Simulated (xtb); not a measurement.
**Frequency calculation, with input and output: C$_{2}$H$_{5}$GaO (part 1 of 2)**

- system: C$_{2}$H$_{5}$GaO
- method: GFN2-xTB (xtb 6.7.1)

The geometry was optimised with GFN2-xTB.

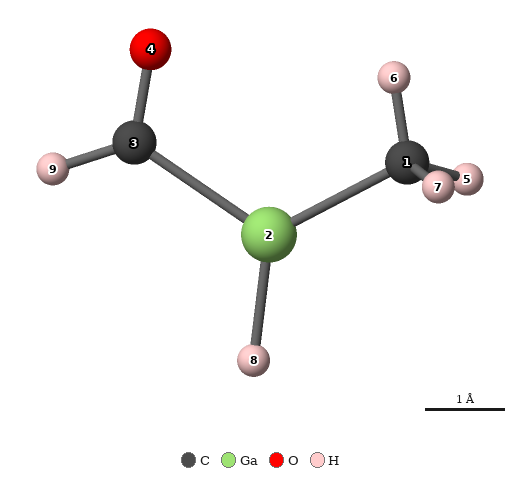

*The structure (ball-and-stick view, seen at a tilt; atoms are numbered from 1 in the order of the input). Sticks mark near contacts.*

**Input (start.xyz)**
```
9
start
C     -0.550125     0.839716    -1.238480
Ga     0.106635    -0.778177    -0.200437
C      0.654852    -0.536793     1.805617
O      0.529482     0.598533     2.204793
H     -1.564895     0.693048    -1.619998
H     -0.552680     1.705549    -0.569237
H      0.096609     1.063735    -2.091961
H      0.245734    -2.275565    -0.807188
H      1.034378    -1.310046     2.516901
```

**File .CHRG**
```
0
```

**File .UHF**
```
0
```

**File xcontrol**
```
$hess
   sccacc=100
$end
```

Command:
```bash
xtb start.xyz --hess --input xcontrol > run.log
```

**What the program printed**
```
* xtb version 6.7.1
   ID    Z sym.   atoms
    1    6 C      1, 3
    2   31 Ga     2
    3    8 O      4
    4    1 H      5-9

           -------------------------------------------------
          |                Calculation Setup                |
           -------------------------------------------------

          program call               : xtb start.xyz --hess --input xcontrol
          coordinate file            : start.xyz
          omp threads                :                     1

           -------------------------------------------------
          |                 G F N 2 - x T B                 |
           -------------------------------------------------

      * Hamiltonian:
        H0-scaling (s, p, d)           1.850000    2.230000    2.230000
        zeta-weighting                 0.500000
      * Dispersion:
        s8                             2.700000
        a1                             0.520000
        a2                             5.000000
        s9                             5.000000
      * Repulsion:
        kExp                           1.500000    1.000000
        rExp                           1.000000
      * Coulomb:
        alpha                          2.000000
        third order                    shell-resolved
        anisotropic                    true
        a3                             3.000000
        a5                             4.000000
        cn-shift                       1.200000
        cn-exp                         4.000000
        max-rad                        5.000000

          ...................................................
          :                      SETUP                      :
          :.................................................:
          :  # basis functions                  27          :
          :  # atomic orbitals                  26          :
          :  # shells                           14          :
          :  # electrons                        22          :
          :  max. iterations                   250          :
          :  Hamiltonian                  GFN2-xTB          :
          :  restarted?                      false          :
          :  GBSA solvation                  false          :
          :  PC potential                    false          :
          :  electronic temp.          300.0000000     K    :
          :  accuracy                    1.0000000          :
          :  -> integral cutoff          0.2500000E+02      :
          :  -> integral neglect         0.1000000E-07      :
          :  -> SCF convergence          0.1000000E-05 Eh   :
          :  -> wf. convergence          0.1000000E-03 e    :
          :  Broyden damping             0.4000000          :
          :  net charge                          0          :
          :  unpaired electrons                  0          :
          ...................................................

 iter      E             dE          RMSdq      gap      omega  full diag
   1    -12.0562072 -0.120562E+02  0.144E+01    2.73       0.0  T
   2    -12.0979240 -0.417168E-01  0.104E+01    2.06       1.0  T
   3    -12.0642480  0.336760E-01  0.462E+00    2.55       1.0  T
   4    -12.1095814 -0.453335E-01  0.178E+00    2.01       1.0  T
   5    -12.1159350 -0.635357E-02  0.344E-01    2.12       1.0  T
   6    -12.1163813 -0.446313E-03  0.122E-01    2.17       1.0  T
   7    -12.1163924 -0.110602E-04  0.799E-02    2.17       1.0  T
   8    -12.1163942 -0.186315E-05  0.378E-02    2.17       1.0  T
   9    -12.1163952 -0.906890E-06  0.812E-03    2.17       4.1  T
  10    -12.1163952 -0.481671E-07  0.197E-03    2.17      16.9  T
  11    -12.1163952 -0.132116E-08  0.545E-04    2.17      61.1  T
  12    -12.1163952 -0.208614E-09  0.431E-05    2.17     773.2  T

   *** convergence criteria satisfied after 12 iterations ***

         #    Occupation            Energy/Eh            Energy/eV
      -------------------------------------------------------------
         1        2.0000           -0.7256305             -19.7454
       ...           ...                  ...                  ...
         5        2.0000           -0.5428281             -14.7711
         6        2.0000           -0.5389502             -14.6656
         7        2.0000           -0.4932686             -13.4225
         8        2.0000           -0.4825688             -13.1314
         9        2.0000           -0.4797709             -13.0552
        10        2.0000           -0.4103676             -11.1667
        11        2.0000           -0.3743637             -10.1870 (HOMO)
        12                         -0.2946300              -8.0173 (LUMO)
        13                         -0.2302221              -6.2647
        14                         -0.1697874              -4.6201
        15                         -0.0726360              -1.9765
        16                         -0.0190240              -0.5177
       ...                                ...                  ...
        26                          1.1213792              30.5143
      -------------------------------------------------------------
                  HL-Gap            0.0797337 Eh            2.1697 eV
             Fermi-level           -0.3344969 Eh           -9.1021 eV

 SCC (total)                   0 d,  0 h,  0 min,  0.010 sec
 SCC setup                      ...        0 min,  0.000 sec (  1.263%)
 Dispersion                     ...        0 min,  0.000 sec (  0.606%)
 classical contributions        ...        0 min,  0.000 sec (  0.217%)
 integral evaluation            ...        0 min,  0.001 sec ( 12.755%)
 iterations                     ...        0 min,  0.005 sec ( 53.105%)
 molecular gradient             ...        0 min,  0.003 sec ( 29.448%)
 printout                       ...        0 min,  0.000 sec (  2.349%)

         :::::::::::::::::::::::::::::::::::::::::::::::::::::
         ::                     SUMMARY                     ::
         :::::::::::::::::::::::::::::::::::::::::::::::::::::
         :: total energy             -12.007203235465 Eh    ::
         :: gradient norm              0.000017794292 Eh/a0 ::
         :: HOMO-LUMO gap              2.169664053509 eV    ::
         ::.................................................::
         :: SCC energy               -12.116391342445 Eh    ::
         :: -> isotropic ES            0.026032640606 Eh    ::
         :: -> anisotropic ES          0.001214854622 Eh    ::
         :: -> anisotropic XC          0.002924694717 Eh    ::
         :: -> dispersion             -0.003954275142 Eh    ::
         :: repulsion energy           0.109188106979 Eh    ::
         :: add. restraining           0.000000000000 Eh    ::
         :: total charge               0.000000000000 e     ::
         :::::::::::::::::::::::::::::::::::::::::::::::::::::

           -------------------------------------------------
          |                Numerical Hessian                |
           -------------------------------------------------
step length          :   0.00500
SCC accuracy         : 100.00000
Hessian scale factor :   1.00000
frozen atoms in %    :   0.00000    0
RMS gradient         :   0.00002
estimated CPU  time      0.01 min

writing file <hessian>.

 projected vibrational frequencies (cm⁻¹)
eigval :       -0.00    -0.00    -0.00    -0.00     0.00     0.00
eigval :       57.71    74.64   109.51   214.76   273.37   413.77
eigval :      493.09   510.05   595.87   637.85   647.90  1241.10
eigval :     1270.79  1402.22  1420.90  1433.43  1690.78  2610.24
eigval :     2912.98  2933.80  2936.65
           -------------------------------------------------
          |                Property Printout                |
           -------------------------------------------------

    * Orbital Energies and Occupations

         #    Occupation            Energy/Eh            Energy/eV
      -------------------------------------------------------------
         1        2.0000           -0.7256302             -19.7454
         2        2.0000           -0.6150151             -16.7354
         3        2.0000           -0.5955679             -16.2062
         4        2.0000           -0.5709213             -15.5356
         5        2.0000           -0.5428279             -14.7711
         6        2.0000           -0.5389500             -14.6656
         7        2.0000           -0.4932685             -13.4225
         8        2.0000           -0.4825688             -13.1314
         9        2.0000           -0.4797709             -13.0552
        10        2.0000           -0.4103675             -11.1667
        11        2.0000           -0.3743635             -10.1870 (HOMO)
        12                         -0.2946298              -8.0173 (LUMO)
        13                         -0.2302219              -6.2647
        14                         -0.1697872              -4.6201
        15                         -0.0726359              -1.9765
        16                         -0.0190239              -0.5177
        17                          0.0052352               0.1425
        18                          0.0404777               1.1015
        19                          0.1292827               3.5180
        20                          0.1628284               4.4308
        21                          0.1861815               5.0663
        22                          0.2354742               6.4076
       ...                                ...                  ...
        26                          1.1213793              30.5143
      -------------------------------------------------------------
                  HL-Gap            0.0797337 Eh            2.1697 eV
             Fermi-level           -0.3344967 Eh           -9.1021 eV

     #   Z          covCN         q      C6AA      α(0)
     1   6 C        3.626    -0.167    24.248     7.094
     2  31 Ga       2.582     0.111   215.912    32.952
     3   6 C        2.613     0.128    25.201     8.210
     4   8 O        0.868    -0.269    19.224     5.879
     5   1 H        0.924     0.073     2.051     2.239
     6   1 H        0.924     0.091     1.871     2.139
     7   1 H        0.924     0.073     2.051     2.239
     8   1 H        0.879    -0.093     5.335     3.616
     9   1 H        0.920     0.053     2.290     2.366

 Mol. C6AA /au·bohr⁶  :       1331.967217
 Mol. C8AA /au·bohr⁸  :      64039.390696
 Mol. α(0) /au        :         66.734953

Wiberg/Mayer (AO) data.
largest (>0.10) Wiberg bond orders for each atom
```

Cost: the xtb run behind this (9 atoms in its input) took 0.45 s of wall time on one thread of Intel Xeon at 2.5 GHz (Skylake/Cascade Lake). The host was shared with other jobs, which can slow a run.
